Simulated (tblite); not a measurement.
**Geometry relaxation of SiH$_{3}$**

SiH$_{3}$ (silyl radical), multiplicity 2, SMILES [SiH3], computed with GFN2-xTB geometry optimisation, gas phase (tblite 0.8.0).

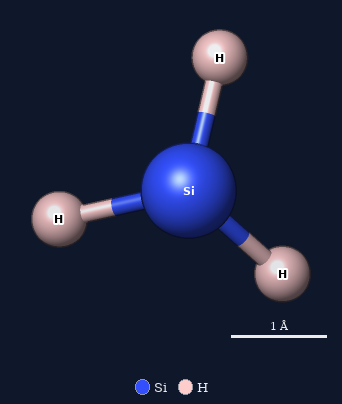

Fig. 1: The starting structure (ball-and-stick view, seen at a tilt).

Input file
```
{"job": {"kind": "relax", "xc": "GFN2-xTB", "basis": "xTB"}, "charge": 0, "multiplicity": 2}
Si    -0.003700    -0.004400     0.358400
H     -0.547100     1.286600    -0.146500
H      1.380700    -0.153300    -0.113300
H     -0.809400    -1.119300    -0.144300
```

The first line tells a small driver script what to run in tblite; the rest is the geometry in Å.

Launched with:
```bash
OMP_NUM_THREADS=1 python <driver script> task.json out
```

The program's output
```
step      E/eV     max force
  0     -86.75210    0.904
  1     -86.76794    0.693
  2     -86.78807    0.403
  3     -86.79257    0.335
  4     -86.80725    0.281
  5     -86.81072    0.210
  6     -86.81207    0.062
  7     -86.81216    0.014
  8     -86.81218    0.004
```

Trajectory as extended XYZ (Å, eV, eV/Å), 9 frames, from step=0 to step=8
```
4
Properties=species:S:1:pos:R:3:forces:R:3 step=0 energy=-86.75210
Si   -0.0037   -0.0044    0.3584   -0.0160   0.3310  -0.8410
H    -0.5471    1.2866   -0.1465    0.1470  -0.4170   0.3550
H     1.3807   -0.1533   -0.1133   -0.1530   0.0140   0.2610
H    -0.8094   -1.1193   -0.1443    0.0210   0.0710   0.2250
4
Properties=species:S:1:pos:R:3:forces:R:3 step=1 energy=-86.76794
Si   -0.0040    0.0003    0.3464   -0.0050   0.1590  -0.6750
H    -0.5450    1.2806   -0.1415    0.0660  -0.2160   0.2610
H     1.3785   -0.1531   -0.1096   -0.0620   0.0090   0.2150
H    -0.8091   -1.1183   -0.1411    0.0020   0.0470   0.1990
4
Properties=species:S:1:pos:R:3:forces:R:3 step=2 energy=-86.78807
Si   -0.0043    0.0096    0.3090    0.0600  -0.2810  -0.2010
H    -0.5411    1.2681   -0.1269   -0.1740   0.3630   0.0080
H     1.3748   -0.1526   -0.0977    0.1970  -0.0130   0.0880
H    -0.8089   -1.1156   -0.1301   -0.0830  -0.0690   0.1050
4
Properties=species:S:1:pos:R:3:forces:R:3 step=3 energy=-86.79257
Si   -0.0035    0.0072    0.3008    0.0360  -0.1680  -0.1590
H    -0.5429    1.2712   -0.1246   -0.1460   0.3010   0.0180
H     1.3769   -0.1527   -0.0947    0.2230  -0.0180   0.0670
H    -0.8101   -1.1162   -0.1271   -0.1120  -0.1150   0.0740
4
Properties=species:S:1:pos:R:3:forces:R:3 step=4 energy=-86.80725
Si    0.0001   -0.0016    0.2548   -0.0290   0.2450  -0.0090
H    -0.5535    1.2893   -0.1110   -0.0100   0.0010   0.0420
H     1.3939   -0.1539   -0.0785    0.2110  -0.0250  -0.0040
H    -0.8200   -1.1243   -0.1110   -0.1710  -0.2210  -0.0300
4
Properties=species:S:1:pos:R:3:forces:R:3 step=5 energy=-86.81072
Si    0.0011   -0.0011    0.2352   -0.0310   0.2070   0.0170
H    -0.5577    1.2959   -0.1045    0.0150  -0.0460   0.0260
H     1.4034   -0.1547   -0.0717    0.1270  -0.0160  -0.0120
H    -0.8264   -1.1305   -0.1046   -0.1100  -0.1450  -0.0310
4
Properties=species:S:1:pos:R:3:forces:R:3 step=6 energy=-86.81207
Si    0.0014    0.0018    0.2234   -0.0120   0.0570   0.0200
H    -0.5599    1.2991   -0.1003    0.0080  -0.0210   0.0020
H     1.4105   -0.1553   -0.0677    0.0300  -0.0030  -0.0090
H    -0.8315   -1.1360   -0.1011   -0.0250  -0.0320  -0.0130
4
Properties=species:S:1:pos:R:3:forces:R:3 step=7 energy=-86.81216
Si    0.0011    0.0027    0.2247   -0.0020   0.0090   0.0100
H    -0.5597    1.2987   -0.1006   -0.0010  -0.0020  -0.0020
H     1.4109   -0.1554   -0.0682    0.0100   0.0000  -0.0040
H    -0.8319   -1.1365   -0.1016   -0.0080  -0.0060  -0.0050
4
Properties=species:S:1:pos:R:3:forces:R:3 step=8 energy=-86.81218
Si    0.0010    0.0030    0.2265    0.0020  -0.0030   0.0020
H    -0.5595    1.2984   -0.1012   -0.0020   0.0010  -0.0010
H     1.4108   -0.1554   -0.0688    0.0020   0.0010   0.0000
H    -0.8318   -1.1365   -0.1022   -0.0020   0.0020   0.0000
```

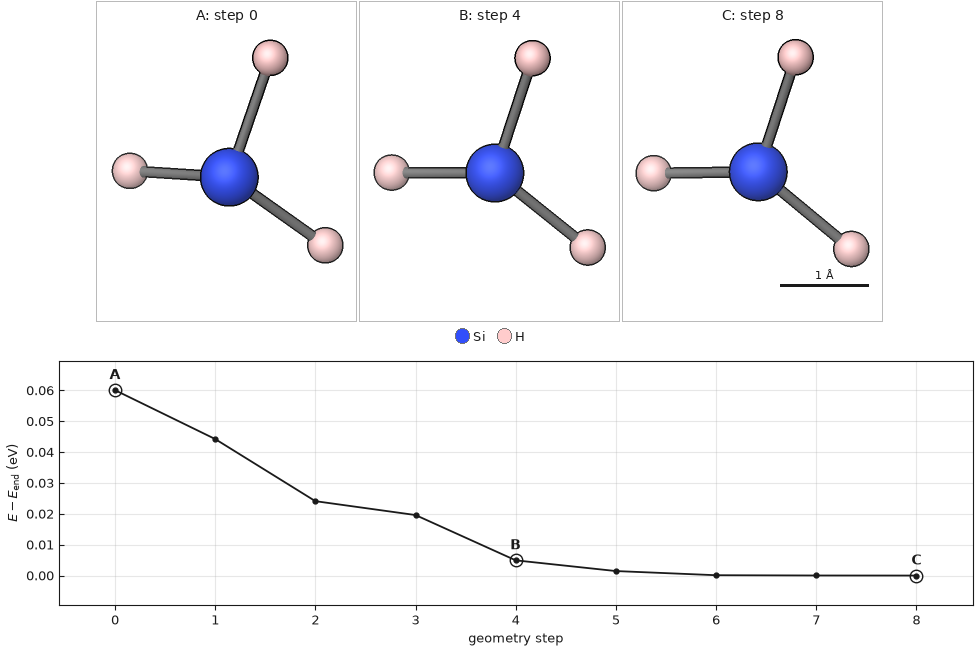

Fig. 2: Frames of the relaxation (ball-and-stick view, seen at a tilt) above the curves, on which the letters mark them (steps are counted from 0).

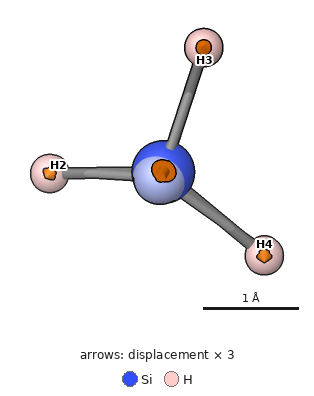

Fig. 3: Start (faint) and end (solid) with the displacements as orange arrows, magnified 3 times (ball-and-stick view, seen at a tilt). The two geometries are laid on each other by the best rigid fit. The atom that moves furthest after the best rigid fit is Si1 (0.13 Å). By element the largest moves are Si 0.13 Å, H 0.05 Å. Among the contacts that change: Si1–H2 1.489 → 1.449 Å, Si1–H3 1.470 → 1.449 Å, Si1–H4 1.465 → 1.449 Å. Among the angles that change: H2–Si1–H3 108.8° → 115.3°, H2–Si1–H4 110.1° → 115.4°. After 8 geometry steps the energy has fallen by 0.060 eV. The largest force component goes from 0.84 to 0.003 eV/Å. (Atoms are counted from 1 in the order of the input.)

Results in brief

| quantity | value |
| --- | --- |
| outcome | converged |
| total energy | −86.8122 eV |
| hardware | 1 CPU thread, shared host |
| peak memory | 0.19 GiB |

Timing: the GFN2-xTB geometry optimisation behind this (4 atoms in its input) needed 0.01 s (wall time) on one thread of Arm Neoverse V2. The machine was shared with other jobs.
